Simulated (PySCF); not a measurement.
# EuH6O3 (+3): ligand-field states

What do calculations give for the ligand-field states of EuH6O3 (+3)?

Computed with PySCF 2.14.0 and routines of our own; the level stands in each step. Atoms count from 0.

## (1) The starting structure

10 atoms, charge 3, states of the metal's open shell are computed; geometry from: model geometry, bond lengths from ionic radii.

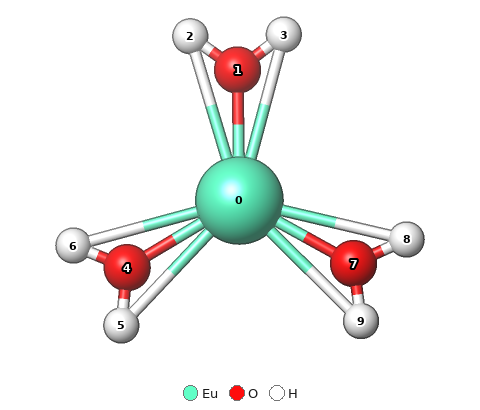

The starting geometry (europium green, oxygen red, hydrogen white); sticks join atoms by distance alone.

## (2) Ligand-field states: state-averaged CASSCF

What the job is given:

```
{"job": {"kind": "lf", "basis": {"metal": "x2c-TZVPall", "ligand": "x2c-SVPall"}, "nevpt": false, "roots": {"7": 7, "5": 140, "3": 113, "1": 123}}, "charge": 3, "metal": "Eu", "open_shell": "f6"}
Eu     0.000000     0.000000     0.000000
O      2.167000     0.000000     0.000000
H      2.742000     0.775000     0.000000
H      2.742000    -0.775000     0.000000
O     -1.083500     1.876677     0.000000
H     -2.042170     1.987142     0.000000
H     -0.699830     2.762142     0.000000
O     -1.083500    -1.876677     0.000000
H     -0.699830    -2.762142     0.000000
H     -2.042170    -1.987142     0.000000
```

Level: state-averaged CASSCF of the metal f shell, state-interaction spin-orbit coupling.

Command:

```
$ OMP_NUM_THREADS=1 python lf_run.py task.json out
```

One launch serves the whole session: the jobs run in the order shown.

The log of the run:

```text
basis functions 176, electrons 90, active (6e, 7o)
stage 1: DIIS on the effective Fock matrix, level shift 0.30
cycle   1  E = -11063.9746174093  dE = -1.106e+04  max|g| = 3.664e+00
cycle   2  E = -11065.2489863588  dE = -1.274e+00  max|g| = 2.270e+00
cycle   3  E = -11066.2132050432  dE = -9.642e-01  max|g| = 1.641e+00
cycle   4  E = -11066.8834179512  dE = -6.702e-01  max|g| = 2.614e-01
cycle   5  E = -11066.9115485386  dE = -2.813e-02  max|g| = 2.011e-01
cycle   6  E = -11066.9401309256  dE = -2.858e-02  max|g| = 1.120e-01
cycle   7  E = -11066.9261481054  dE =  1.398e-02  max|g| = 1.635e-01
cycle   8  E = -11066.8997635571  dE =  2.638e-02  max|g| = 2.609e-01
cycle   9  E = -11066.8299881521  dE =  6.978e-02  max|g| = 4.302e-01
cycle  10  E = -11066.6687318403  dE =  1.613e-01  max|g| = 7.059e-01
cycle  11  E = -11065.6546928023  dE =  1.014e+00  max|g| = 1.646e+00
cycle  12  E = -11063.8813792245  dE =  1.773e+00  max|g| = 2.406e+00
cycle  13  E = -11061.6076230660  dE =  2.274e+00  max|g| = 2.174e+00
cycle  14  E = -11060.8382342286  dE =  7.694e-01  max|g| = 2.361e+00
cycle  15  E = -11060.6943033867  dE =  1.439e-01  max|g| = 2.381e+00
stage 2: quasi-Newton rotations from the point of smallest gradient
cycle  17  E = -11066.9532598897  dE = -1.313e-02  max|g| = 2.187e-02
cycle  18  E = -11066.9539918080  dE = -7.319e-04  max|g| = 7.322e-03
cycle  19  E = -11066.9540568471  dE = -6.504e-05  max|g| = 3.540e-03
cycle  20  E = -11066.9540689577  dE = -1.211e-05  max|g| = 1.556e-03
cycle  21  E = -11066.9540699917  dE = -1.034e-06  max|g| = 3.831e-04
cycle  22  E = -11066.9540701287  dE = -1.370e-07  max|g| = 1.130e-04
cycle  23  E = -11066.9540701400  dE = -1.130e-08  max|g| = 1.704e-05
cycle  24  E = -11066.9540701406  dE = -5.493e-10  max|g| = 3.619e-06
converged average energy = -11066.9540701406

 mult deg   label        CASSCF/cm-1   NEVPT2/cm-1
   7   1   7A1''               0.0
   7   1   7A2''             710.9
   7   2   7E'              1009.4
   7   2   7E''             1098.3
   7   1   7A2'             1263.6
   5   2   5E'             24479.3
   5   2   5E''            24569.7
   5   1   5A1'            24656.5
   5   1   5A1'            27769.9
   5   2   5E''            27794.1
   5   2   5E'             27819.8
   5   1   5A1''           27826.6
   5   1   5A2'            27894.0
   5   2   5E''            27939.2
   5   1   5A1'            28060.5
   5   2   5E''            28069.2
   5   2   5E'             28071.0
   5   1   5A2''           28081.0
   5   2   5E'             28189.4
   5   2   5E'             28979.5
   5   1   5A1''           29120.0
   5   1   5A2''           29260.0
   5   3   5G              29382.6
   5   2   5E''            29390.2
   5   2   5E''            33445.6
   5   1   5A1''           33578.6
   5   2   5E'             33583.3
   5   1   5A2'            33658.5
   5   2   5E''            33677.9
   5   2   5E'             33782.9
   5   1   5A2''           33820.4
   5   2   5E''            38109.2
   5   1   5A1'            38115.5
   5   2   5E'             38131.1
   5   1   5A1''           38151.8
   5   1   5A1''           38266.3
   5   1   5A2''           38296.4
   5   2   5E''            38406.7
   5   2   5E'             38435.7
   5   1   5A2'            38444.8
   5   1   5A2''           38511.2
   5   2   5E'             38516.7
   5   1   5A1'            38517.6
   5   2   5E''            38654.9
   5   1   5A2'            38750.8
   5   2   5E''            43154.3
   5   1   5A2'            43376.3
   5   1   5A1''           43378.8
   5   2   5E'             43389.5
   5   1   5A1'            43392.9
   5   2   5E''            43411.1
   5   1   5A2'            43617.0
   5   2   5E''            43627.5
   5   2   5E'             43639.5
   5   1   5A2''           43644.2
   3   1   3A2'            44513.2
   3   2   3E''            44519.4
   3   1   3A1''           45315.2
   3   2   3E'             45317.5
   3   2   3E''            45322.8

spin-orbit levels / cm-1
      0.00  x1  7A1'' 0.34 7A2'' 0.25 7E' 0.20
    142.38  x1  7A1'' 0.44 7A2'' 0.33 7E' 0.16
    545.73  x2  7E' 0.27 7A1'' 0.23 7E'' 0.22
   1055.62  x1  7E'' 0.36 7A2' 0.23 7A1'' 0.19
   1109.33  x2  7E' 0.33 7E'' 0.27 7A1'' 0.16
   1206.25  x2  7E' 0.27 7A1'' 0.24 7E'' 0.24
   1869.65  x1  7A1'' 0.53 7E' 0.28 7E'' 0.13
   1980.39  x2  7E'' 0.38 7A2' 0.25 7A1'' 0.25
   2017.00  x1  7E' 0.46 7E'' 0.34 7A1'' 0.11
   2021.81  x2  7E' 0.40 7E'' 0.25 7A1'' 0.14
   2158.58  x1  7E' 0.35 7A2'' 0.27 7E'' 0.26
   2881.09  x2  7E'' 0.32 7A1'' 0.28 7E' 0.28
   2892.59  x1  7A2' 0.34 7E'' 0.33 7A1'' 0.30
   3120.84  x2  7E'' 0.47 7A2'' 0.31 7E' 0.20
   3125.08  x2  7E' 0.49 7E'' 0.25 7A2' 0.14
   3158.30  x1  7A2'' 0.42 7A2' 0.35 7E'' 0.19
   3174.76  x1  7E' 0.64 7A2' 0.24 7A1'' 0.05
   3907.24  x2  7A2'' 0.44 7A1'' 0.26 7E' 0.26
   4049.58  x2  7E'' 0.53 7A2'' 0.19 7A1'' 0.15
   4182.07  x1  7A2' 0.47 7E' 0.34 7A1'' 0.12
   4302.69  x1  7A2' 0.41 7E' 0.26 7A2'' 0.23
   4320.11  x1  7E'' 0.61 7E' 0.35
   4321.23  x2  7E' 0.35 7A2' 0.30 7E'' 0.21
   4327.57  x2  7E'' 0.46 7E' 0.37 7A2' 0.10
   4825.32  x1  7A2'' 0.57 7A1'' 0.40
   4827.21  x1  7A2'' 0.57 7A1'' 0.39
   5212.22  x2  7E' 0.71 7A2'' 0.16 7A1'' 0.10
   5368.22  x2  7E' 0.55 7E'' 0.32 7A2'' 0.06
   5457.42  x1  7E'' 0.47 7E' 0.34 7A2' 0.14
   5486.36  x1  7E'' 0.44 7E' 0.35 7A2' 0.13
```

Run time: 36 s. Hardware: 1 thread of Arm Neoverse V2, shared host; peak memory 0.74 GiB.

Warnings kept with the result: spin Hamiltonian not valid, low-lying orbital states.

Key values:

```csv
quantity,value
spin-orbit constant ζ,1373 cm⁻¹
```

Powder susceptibility:

```
T (K)  χT (cm³ K/mol)  μ(eff)
    2           0.020    0.40
    5           0.051    0.64
   10           0.102    0.90
   20           0.203    1.27
   30           0.305    1.56
   50           0.497    1.99
   75           0.697    2.36
  100           0.852    2.61
  150           1.076    2.93
  200           1.237    3.15
  250           1.362    3.30
  300           1.466    3.42
```

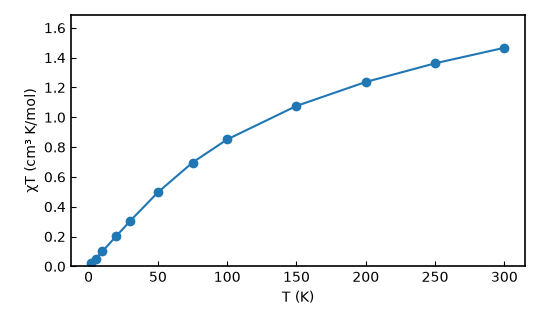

χT against temperature.

## (3) Results

```
                                                         quantity       value
            spin-orbit constant ζ (step 2, state-averaged CASSCF)   1373 cm⁻¹
ground multiplicity, μ(eff) at 300 K (step 2, 3 donors at 2.17 Å)  7, 3.42 μB
```

**Reading.** In step 2, χT goes from 0.02 at 2 K to 1.47 cm³ K/mol at 300 K, as higher levels fill or mix in.
